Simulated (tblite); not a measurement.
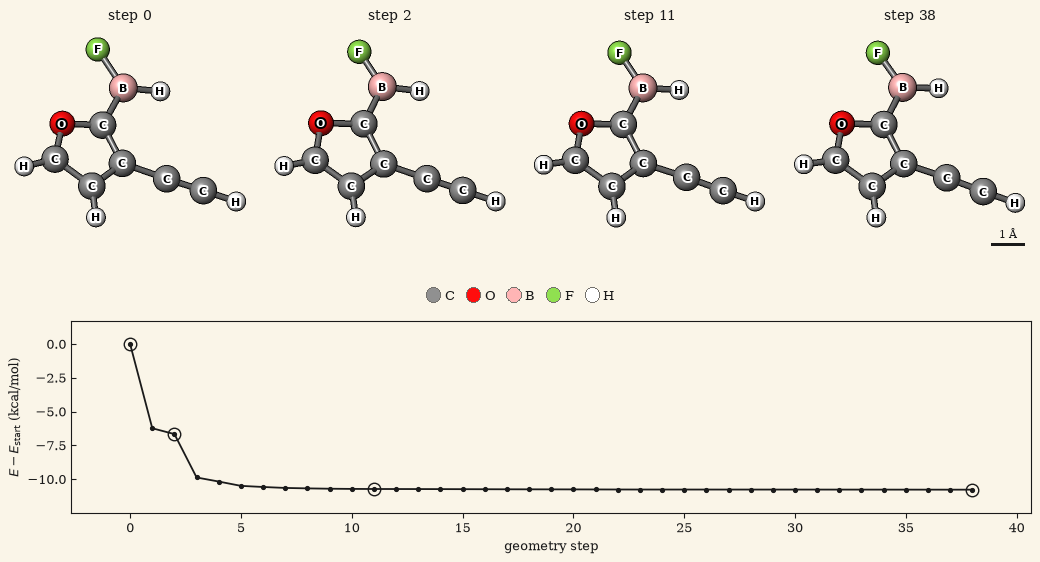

Frames of a relaxation of C6H4BFO, marked on the history of the run. Style: ball-and-stick. Shown from a free direction.

These are results of tblite 0.8.0, GFN2-xTB geometry optimisation, gas phase, not measurements. 

### What happens along the run?

The F atom moves most after the best rigid fit: 0.12 Å. By element the largest moves are F 0.12 Å, H 0.11 Å, C 0.05 Å, B 0.03 Å, O 0.01 Å. Near-neighbour distances that change, for instance: B–F 1.445 → 1.320 Å, C–O 1.307 → 1.361 Å, C–C 1.451 → 1.404 Å, B–C 1.570 → 1.531 Å. Bond angles that change, for instance: O–C–H 124.6° → 117.5°, C–C–H 124.8° → 131.1°, C–C–B 127.2° → 129.5°. Over 38 geometry steps the energy falls by 10.8 kcal/mol. From step 0 to 2: the F atom moves most (0.09 Å), energy −6.66 kcal/mol. From step 2 to 11: C and B atoms move most (0.05 Å), energy −4.06 kcal/mol. From step 11 to 38: an H atom moves most (0.06 Å), energy −0.05 kcal/mol.

| step | E − E(0), kcal/mol |
| --- | --- |
| 0 | 0.00 |
| 1 | -6.23 |
| 2 | -6.66 |
| 3 | -9.87 |
| 4 | -10.17 |
| 5 | -10.49 |
| 6 | -10.57 |
| 7 | -10.64 |
| 8 | -10.68 |
| 9 | -10.70 |
| 10 | -10.72 |
| 11 | -10.72 |
| 13 | -10.73 |
| 14 | -10.73 |
| 16 | -10.74 |
| 17 | -10.74 |
| 19 | -10.75 |
| 20 | -10.75 |
| 22 | -10.76 |
| 23 | -10.76 |
| 25 | -10.76 |
| 26 | -10.76 |
| 28 | -10.76 |
| 29 | -10.76 |
| 31 | -10.76 |
| 32 | -10.77 |
| 34 | -10.77 |
| 35 | -10.77 |
| 37 | -10.77 |
| 38 | -10.77 |

Timing: the GFN2-xTB geometry optimisation behind this (13 atoms in its input) took 0.2 s (wall time) on one thread of Arm Neoverse V1, with a peak memory of 0.18 GiB. The host was shared, so the time is rough.
